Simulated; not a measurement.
# Plane spacings at the Sr(110) surface

A slab of five planes of Sr, cut to show its Sr(110) face. The atoms were relaxed with PBE. Deeper planes are drawn paler.

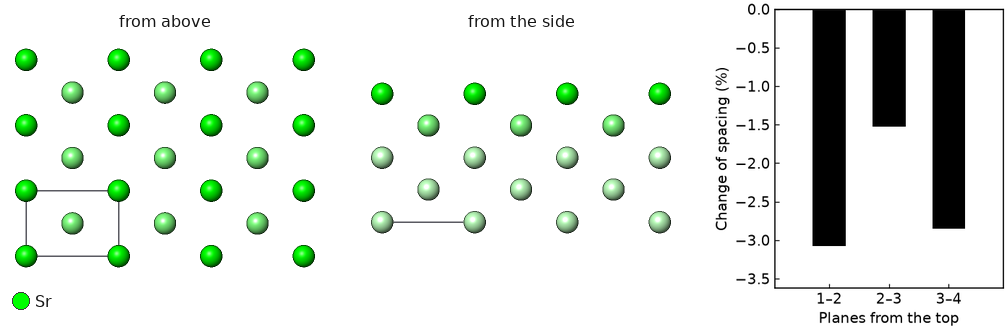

Before relaxing, all planes stood 2.150 Å apart, as in the crystal. The two lowest planes were held in place. The outermost spacing shrinks to 2.084 Å, by 3.1 %, and the one below it shrinks by 1.5 %. A surface atom has seven nearest neighbours, an atom inside the crystal 11. On many metal surfaces this lack draws the outermost plane inward. The slab is thin and keeps the crystal's measured lattice constant in the plane, not the one that PBE would give, so the percentages describe this slab better than a thick crystal.

The run (relaxation of atoms, PBE, Sr, 5 atoms, k-mesh 5×7×1, cutoff 420 eV) took 20 s on 4 threads of Arm Neoverse V2, shared host.
